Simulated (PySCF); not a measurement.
```xyz
16
charge 0, multiplicity 1
B    -2.4787    0.4797   -0.0868
As   -0.9801   -0.8521   -0.5503
C     0.5282   -0.8936    0.7473
C     1.0006    0.4936    0.9655
C     1.8605    1.1158    0.1502
C     2.4007    0.4693   -0.9758
N     2.8226   -0.0762   -1.8941
H    -2.8202    0.1362    1.0027
H    -3.3140    0.3743   -0.9221
H    -1.8931    1.5208   -0.1023
H    -1.1699   -2.3283   -0.6729
H    -0.1949   -0.7412   -1.8040
H     1.3142   -1.5271    0.3313
H     0.1524   -1.3306    1.6779
H     0.5856    1.0324    1.8082
H     2.1785    2.1359    0.3138
```

What structure does this define?

Formula C4H9AsBN. As SMILES it reads `[BH3-][AsH2+]C/C=C\C#N`. It has no ring. Among its groups: nitrile, alkene, B–H bond. The point group is C1. Coordination, clear cases only: 1 B tetrahedral; 1 C tetrahedral; 2 C trigonal planar; 1 C linear.

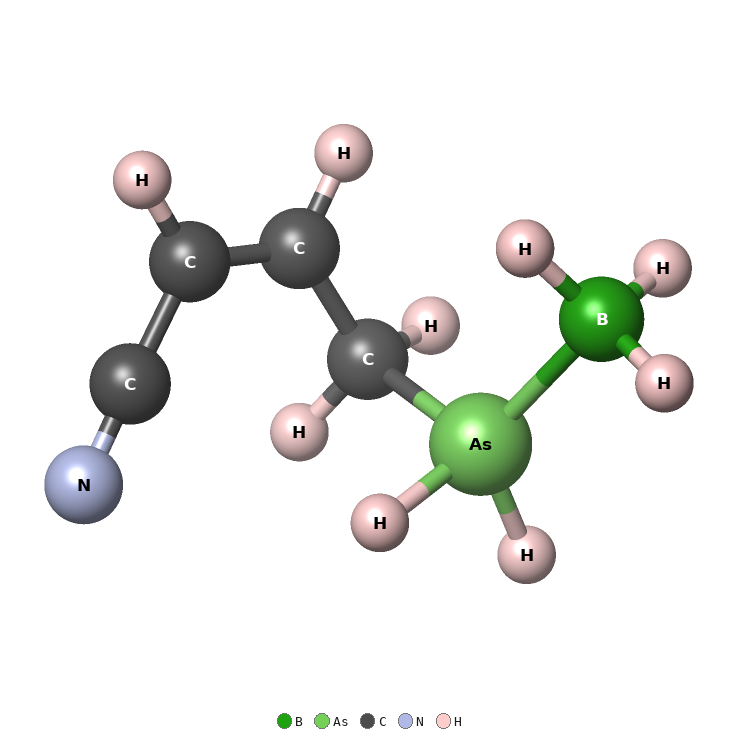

Simulated data, not a measurement (program: PySCF).

Run time: the TDDFT wB97X-D/def2-SVPD run behind this (16 atoms in its input) needed 39 s of wall time on one thread of Intel Xeon 6975P-C, with a peak memory of 0.97 GiB. The host was shared, so the time is rough.
